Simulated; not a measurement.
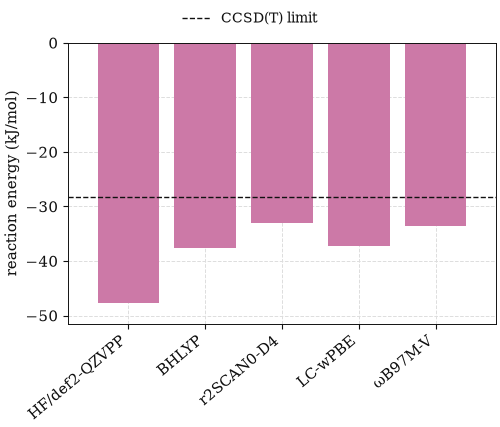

Electronic reaction energy of CdH₂O₂ ([OH][Cd][OH]) + HF (F) → CdHOF ([OH][Cd][F]) + H₂O (O) (SMILES in brackets) at several levels (functionals in def2-TZVPP unless a basis is named), isolated molecules at PBE0-D4 triple-zeta geometries, minima by their frequencies, no zero-point or thermal terms. The line is frozen-core CCSD(T) at the basis limit (MP2 extrapolated from triple and quadruple zeta, plus CCSD(T) less MP2 in a smaller set). No dispersion term is added to BHLYP and LC-wPBE. Core potentials past Kr.

What do zero-point energy and temperature add?

Answer. Zero-point change 2.7 kJ/mol; at 298.15 K and 1 bar the CCSD(T) limit plus thermal terms gives an enthalpy of reaction of −26.4 and a free energy of −28.1 kJ/mol (harmonic PBE0-D4 modes, ideal gas).

Give the values.

Answer.
```tsv
level	kJ/mol	less CCSD(T) limit
HF/def2-QZVPP	−47.7	−19.3
BHLYP	−37.6	−9.2
r2SCAN0-D4	−33.0	−4.7
LC-wPBE	−37.3	−9.0
ωB97M-V	−33.5	−5.2
CCSD(T) limit	−28.3	0.0
```

Known limits of this run: outer-core shells are correlated without core-valence functions, which makes the correlated values less sure.
